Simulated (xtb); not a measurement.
**Run report: CH4AlFO, property calculation**

- system: CH4AlFO
- method: GFN2-xTB (xtb 6.7.1)

The geometry was optimised with GFN2-xTB.

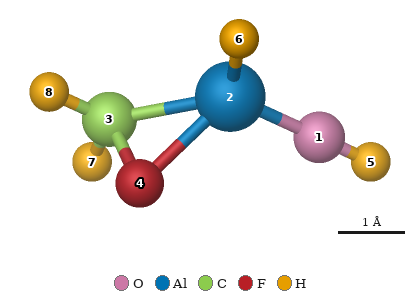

Figure 1. The structure (ball-and-stick view, seen at a tilt; atoms are numbered from 1 in the order of the input). Sticks mark near contacts. Bond lengths as drawn: Al–C 1.99 Å, Al–F 1.93 Å, Al–H 1.51 Å, Al–O 1.64 Å, C–F 1.50 Å, C–H 1.09 Å and H–O 0.95 Å.

Input (mol.xyz)
```
8
CH4AlFO
O     -1.269853     1.087666    -0.980263
Al    -0.205501     0.702183     0.202224
C      0.456483    -1.153705     0.502782
F      1.310528    -0.326135    -0.416151
H     -1.869768     1.317333    -1.675385
H      0.301183     1.789447     1.115154
H      0.219279    -2.033869    -0.098728
H      1.149750    -1.440020     1.294666
```

File .CHRG
```
0
```

File .UHF
```
0
```

Machine: 1 thread of Arm Neoverse V1, 24 GiB of memory available, shared host.

Run as:
```bash
xtb mol.xyz --lmo --gfn2 | tee xtb.out
```

Log
```
* xtb version 6.7.1
   ID    Z sym.   atoms
    1    8 O      1
    2   13 Al     2
    3    6 C      3
    4    9 F      4
    5    1 H      5-8

           -------------------------------------------------
          |                Calculation Setup                |
           -------------------------------------------------

          program call               : xtb mol.xyz --lmo --gfn2
          coordinate file            : mol.xyz
          omp threads                :                     1

           -------------------------------------------------
          |                 G F N 2 - x T B                 |
           -------------------------------------------------

      * Hamiltonian:
        H0-scaling (s, p, d)           1.850000    2.230000    2.230000
        zeta-weighting                 0.500000
      * Dispersion:
        s8                             2.700000
        a1                             0.520000
        a2                             5.000000
        s9                             5.000000
      * Repulsion:
        kExp                           1.500000    1.000000
        rExp                           1.000000
      * Coulomb:
        alpha                          2.000000
        third order                    shell-resolved
        anisotropic                    true
        a3                             3.000000
        a5                             4.000000
        cn-shift                       1.200000
        cn-exp                         4.000000
        max-rad                        5.000000

          ...................................................
          :                      SETUP                      :
          :.................................................:
          :  # basis functions                  26          :
          :  # atomic orbitals                  25          :
          :  # shells                           13          :
          :  # electrons                        24          :
          :  max. iterations                   250          :
          :  Hamiltonian                  GFN2-xTB          :
          :  restarted?                      false          :
          :  GBSA solvation                  false          :
          :  PC potential                    false          :
          :  electronic temp.          300.0000000     K    :
          :  accuracy                    1.0000000          :
          :  -> integral cutoff          0.2500000E+02      :
          :  -> integral neglect         0.1000000E-07      :
          :  -> SCF convergence          0.1000000E-05 Eh   :
          :  -> wf. convergence          0.1000000E-03 e    :
          :  Broyden damping             0.4000000          :
          :  net charge                          0          :
          :  unpaired electrons                  0          :
          ...................................................

 iter      E             dE          RMSdq      gap      omega  full diag
   1    -14.1395990 -0.141396E+02  0.134E+01    4.89       0.0  T
   2    -14.1805957 -0.409967E-01  0.744E+00    5.44       1.0  T
   3    -14.1811255 -0.529773E-03  0.433E+00    4.72       1.0  T
   4    -14.1936780 -0.125525E-01  0.113E+00    5.16       1.0  T
   5    -14.1954992 -0.182120E-02  0.635E-01    5.31       1.0  T
   6    -14.1957989 -0.299726E-03  0.317E-01    5.26       1.0  T
   7    -14.1958291 -0.301911E-04  0.126E-01    5.24       1.0  T
   8    -14.1958199  0.920088E-05  0.702E-02    5.27       1.0  T
   9    -14.1958350 -0.151177E-04  0.281E-02    5.26       1.3  T
  10    -14.1958374 -0.244557E-05  0.550E-03    5.26       6.4  T
  11    -14.1958375 -0.343052E-07  0.165E-03    5.26      21.4  T
  12    -14.1958375 -0.822059E-08  0.429E-04    5.26      82.4  T
  13    -14.1958375 -0.199574E-09  0.780E-05    5.26     453.1  T

   *** convergence criteria satisfied after 13 iterations ***

         #    Occupation            Energy/Eh            Energy/eV
      -------------------------------------------------------------
         1        2.0000           -0.8169248             -22.2297
       ...           ...                  ...                  ...
         6        2.0000           -0.5272591             -14.3475
         7        2.0000           -0.5191751             -14.1275
         8        2.0000           -0.4731890             -12.8761
         9        2.0000           -0.4705321             -12.8038
        10        2.0000           -0.4581278             -12.4663
        11        2.0000           -0.4389199             -11.9436
        12        2.0000           -0.3887181             -10.5776 (HOMO)
        13                         -0.1954676              -5.3189 (LUMO)
        14                         -0.1313777              -3.5750
        15                         -0.1078445              -2.9346
        16                         -0.0821431              -2.2352
        17                         -0.0182772              -0.4973
       ...                                ...                  ...
        25                          1.1447126              31.1492
      -------------------------------------------------------------
                  HL-Gap            0.1932505 Eh            5.2586 eV
             Fermi-level           -0.2920928 Eh           -7.9483 eV

 localization/xTB-IFF output generation
 averaging CT terms over            1  occ. levels
 averaging CT terms over            1  virt. levels
 dipole moment (au) with gauge at origin
     X       Y       Z
  -0.4173  -0.2957  -0.2093  total (Debye):    1.405
cpu  time for init local
 initialization of trafo matrix to unity
iteration     50  convergence  0.14490950D-02
iteration    100  convergence  0.83700450D-03
iteration    150  convergence  0.45983943D-03
iteration    200  convergence  0.24884549D-03
iteration    250  convergence  0.13397207D-03
iteration    300  convergence  0.71988588D-04
iteration    350  convergence  0.38761013D-04
iteration    400  convergence  0.20899965D-04
iteration    450  convergence  0.11319870D-04
iteration    500  convergence  0.60772835D-05
iteration    550  convergence  0.32814655D-05
iteration    600  convergence  0.18175025D-05

 converged in    644 iterations, threshold :   0.99996796D-06
 lmo centers(Z=2) and atoms on file <lmocent.coord>
 LMO Fii/eV  ncent    charge center   contributions...
    1 sigma -17.13   1.67   1.94103  -1.17167  -0.19368    4  F :  0.72    3  C :  0.27
    2 sigma -16.72   1.87  -3.00063   2.28207  -2.54613    1  O :  0.64    5  H :  0.36
    3 LP    -16.22   1.01   3.89342  -1.35873  -1.28413    4  F :  1.00
    4 LP    -15.75   1.13   2.69553   0.96973   0.13860    4  F :  0.94
    5 LP    -15.74   1.12   1.33888  -0.11590  -2.08768    4  F :  0.94
    6 LP    -14.30   1.32  -2.64307   0.23549  -0.78081    1  O :  0.86    2  Al:  0.15
    7 LP    -14.24   1.32  -0.30923   1.85029  -2.29830    1  O :  0.86    2  Al:  0.15
    8 LP    -14.19   1.30  -2.22946   3.34899  -0.21712    1  O :  0.87    2  Al:  0.14
    9 sigma -14.01   2.04   0.52792  -3.22643   0.22241    3  C :  0.52    7  H :  0.47
   10 sigma -14.00   2.02   1.68419  -2.50527   1.94640    3  C :  0.51    8  H :  0.48
   11 sigma -11.94   2.01   0.37149   2.96208   1.78006    6  H :  0.55    2  Al:  0.44
   12 pi    -11.85   1.65   0.09102  -1.40935   1.14305    3  C :  0.73    2  Al:  0.28
 starting deloc pi regularization ...
 thr    2.2000000000000002      # pi deloc LMO           1
 files:
 coordprot.0/xtbscreen.xyz/xtblmoinfo/lmocent.coord
 with protonation site input, xtbdock and
 LMO center info written

 SCC (total)                   0 d,  0 h,  0 min,  0.007 sec
 SCC setup                      ...        0 min,  0.000 sec (  0.994%)
 Dispersion                     ...        0 min,  0.000 sec (  0.743%)
 classical contributions        ...        0 min,  0.000 sec (  0.122%)
 integral evaluation            ...        0 min,  0.001 sec (  6.926%)
 iterations                     ...        0 min,  0.003 sec ( 34.258%)
 molecular gradient             ...        0 min,  0.001 sec ( 11.354%)
 printout                       ...        0 min,  0.003 sec ( 45.371%)

         :::::::::::::::::::::::::::::::::::::::::::::::::::::
         ::                     SUMMARY                     ::
         :::::::::::::::::::::::::::::::::::::::::::::::::::::
         :: total energy             -14.103055888916 Eh    ::
         :: gradient norm              0.000593439598 Eh/a0 ::
         :: HOMO-LUMO gap              5.258615064917 eV    ::
         ::.................................................::
         :: SCC energy               -14.195836131593 Eh    ::
         :: -> isotropic ES            0.061026306666 Eh    ::
         :: -> anisotropic ES          0.001548891668 Eh    ::
         :: -> anisotropic XC         -0.001263976172 Eh    ::
         :: -> dispersion             -0.002918554402 Eh    ::
         :: repulsion energy           0.092780242677 Eh    ::
         :: add. restraining           0.000000000000 Eh    ::
         :: total charge              -0.000000000000 e     ::
         :::::::::::::::::::::::::::::::::::::::::::::::::::::

           -------------------------------------------------
          |                Property Printout                |
           -------------------------------------------------

    * Orbital Energies and Occupations

         #    Occupation            Energy/Eh            Energy/eV
      -------------------------------------------------------------
         1        2.0000           -0.8169248             -22.2297
         2        2.0000           -0.6753861             -18.3782
         3        2.0000           -0.5953557             -16.2005
         4        2.0000           -0.5774392             -15.7129
         5        2.0000           -0.5302074             -14.4277
         6        2.0000           -0.5272591             -14.3475
         7        2.0000           -0.5191751             -14.1275
         8        2.0000           -0.4731890             -12.8761
         9        2.0000           -0.4705321             -12.8038
        10        2.0000           -0.4581278             -12.4663
        11        2.0000           -0.4389199             -11.9436
        12        2.0000           -0.3887181             -10.5776 (HOMO)
        13                         -0.1954676              -5.3189 (LUMO)
        14                         -0.1313777              -3.5750
        15                         -0.1078445              -2.9346
        16                         -0.0821431              -2.2352
        17                         -0.0182772              -0.4973
        18                          0.0191008               0.5198
        19                          0.1291913               3.5155
        20                          0.1650376               4.4909
        21                          0.2159831               5.8772
        22                          0.2580005               7.0206
        23                          0.4873789              13.2623
       ...                                ...                  ...
        25                          1.1447126              31.1492
      -------------------------------------------------------------
                  HL-Gap            0.1932505 Eh            5.2586 eV
             Fermi-level           -0.2920928 Eh           -7.9483 eV

     #   Z          covCN         q      C6AA      α(0)
     1   8          1.542    -0.453    21.989     6.326
     2  13          3.113     0.372    93.284    19.681
     3   6          3.453    -0.056    24.143     7.424
     4   9          1.421    -0.196    11.188     3.953
     5   1          0.807     0.311     0.687     1.302
     6   1          0.888    -0.106     5.798     3.768
     7   1          0.924     0.069     2.091     2.261
     8   1          0.924     0.059     2.216     2.328

 Mol. C6AA /au·bohr⁶  :        795.165402
 Mol. C8AA /au·bohr⁸  :      30145.118459
 Mol. α(0) /au        :         47.043680

Wiberg/Mayer (AO) data.
largest (>0.10) Wiberg bond orders for each atom

 ---------------------------------------------------------------------------
     #   Z sym  total        # sym  WBO       # sym  WBO       # sym  WBO
 ---------------------------------------------------------------------------
     1   8      2.321 --     2      1.400     5      0.863
     2  13      3.654 --     1      1.400     6      0.890     3      0.808
                             4      0.467
     3   6      3.565 --     8      0.963     7      0.952     2      0.808
                             4      0.771
     4   9      1.269 --     3      0.771     2      0.467
     5   1      0.903 --     1      0.863
     6   1      0.989 --     2      0.890
     7   1      0.995 --     3      0.952
     8   1      0.997 --     3      0.963
 ---------------------------------------------------------------------------

Topologies differ in total number of bonds
Writing topology from bond orders to xtbtopo.mol

molecular dipole:
                 x           y           z       tot (Debye)
 q only:       -0.597      -0.203       0.003
   full:       -0.417      -0.296      -0.209       1.405
molecular quadrupole (traceless):
                xx          xy          yy          xz          yz          zz
 q only:       -0.612      -1.428      -0.260       2.895      -2.422       0.871
  q+dip:       -0.690      -3.105       0.222       5.324      -1.807       0.468
   full:        0.806      -2.896      -1.612       2.844      -3.077       0.806

           -------------------------------------------------
          | TOTAL ENERGY              -14.103055888916 Eh   |
          | GRADIENT NORM               0.000593439598 Eh/α |
          | HOMO-LUMO GAP               5.258615064917 eV   |
           -------------------------------------------------

------------------------------------------------------------------------
------------------------------------------------------------------------
 total:
 *  cpu-time:     0 d,  0 h,  0 min,  0.016 sec
 * ratio c/w:     0.998 speedup
 SCF:
 *  cpu-time:     0 d,  0 h,  0 min,  0.007 sec
 * ratio c/w:     1.000 speedup
```

File xtblmoinfo
```
8
 8       -2.3996743885        2.0553908551       -1.8524286001 -0.4531157041E+00
13       -0.3883406083        1.3269335594        0.3821479758  0.3723577241E+00
 6        0.8626278505       -2.1801864786        0.9501202804 -0.5623189471E-01
 9        2.4765389986       -0.6163058297       -0.7864114165 -0.1964405363E+00
 1       -3.5333494366        2.4893985849       -3.1660188033  0.3114446746E+00
 1        0.5691533834        3.3815647445        2.1073356468 -0.1060510268E+00
 1        0.4143772549       -3.8434553834       -0.1865688808  0.6949540403E-01
 1        2.1727126118       -2.7212434140        2.4465641629  0.5854135905E-01
   12    0.55263624   -0.19546756   -0.38871811  -14.19583749
 1        1.9410295486       -1.1716676950       -0.1936789900
 1       -3.0006258488        2.2820694447       -2.5461325645
 2        2.9193141460       -0.8483135104       -0.9419495463
 2        2.5449738503       -0.1206702217       -0.4973447323
 2        2.1210207939       -0.4599301517       -1.1930592060
 2       -2.4757339954        1.4866719246       -1.5175472498
 2       -1.7464109659        1.9912978411       -1.9917634726
 2       -2.3464834690        2.4596414566       -1.3413932323
 1        0.5279239416       -3.2264347076        0.2224140316
 1        1.6841859818       -2.5052716732        1.9463951588
 1        0.3714932203        2.9620831013        1.7800574303
 3        0.0910188332       -1.4093499184        1.1430506706
  0.000607  0.190688  0.539820  0.069332  0.000004  0.153544  0.021731  0.024275
  0.022355  0.767873  0.082741  0.011979  0.025781  0.083624  0.003213  0.002434
```

Standard error
```
normal termination of xtb
```

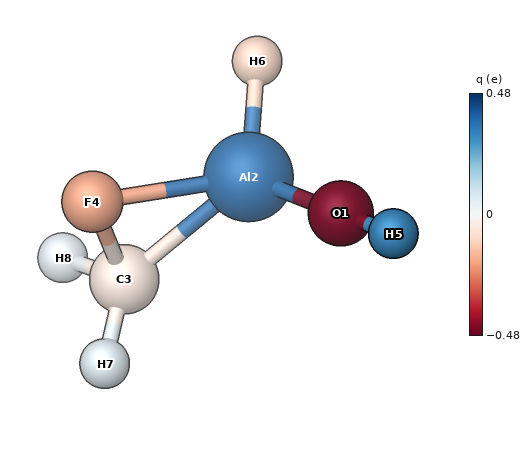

Figure 2. Mulliken charges, as the colour of each atom (ball-and-stick view, seen at a tilt; atoms are numbered from 1 in the order of the input). By element: O −0.45, Al +0.37, C −0.06, F −0.20 and H −0.11 to +0.31 e.

Results in brief

```csv
quantity,value
outcome,converged
electrons treated,24
total energy,−14.103056 hartree
dispersion energy,−0.002919 hartree
basis functions,26
HOMO,−10.58 eV
LUMO,−5.32 eV
dipole moment,1.40 D
peak memory,0.083 GiB
```
